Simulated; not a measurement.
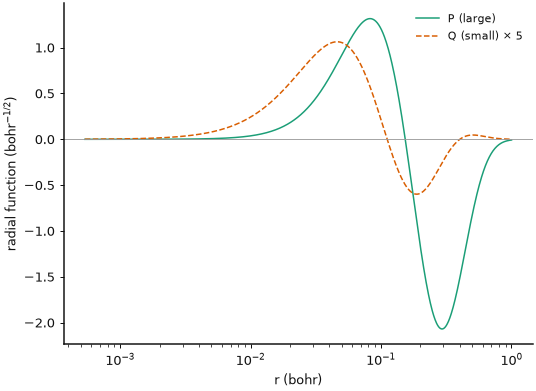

The plutonium ion Pu⁴⁸⁺ in the configuration [Kr] 4d10. Theory: Dirac Kohn-Sham, LDA (Slater exchange, Perdew-Wang correlation), spin-unpolarised, spherical densities, finite nucleus (computed with the in-house radial solver).

```
Z 94
configuration [Kr] 4d10 5s0 5p0 4f0
relativity Dirac
functional lda,pw
spin unpolarised
j_filling average
nucleus finite rms 5.8948 fm
c 137.035999084
```

The plot shows the large and small radial components of the 4d3/2 spinor.

> Read the plot.

The spinor has κ = 2: the large component has l = 2 and 1 radial node (r = 0.153 bohr), the small one has l = 1. The small component carries 0.39 % of the norm; ⟨r⟩ = 0.304 bohr and the eigenvalue is −2801 eV.

The run behind this took 0.06 s on one thread (processor not recorded).
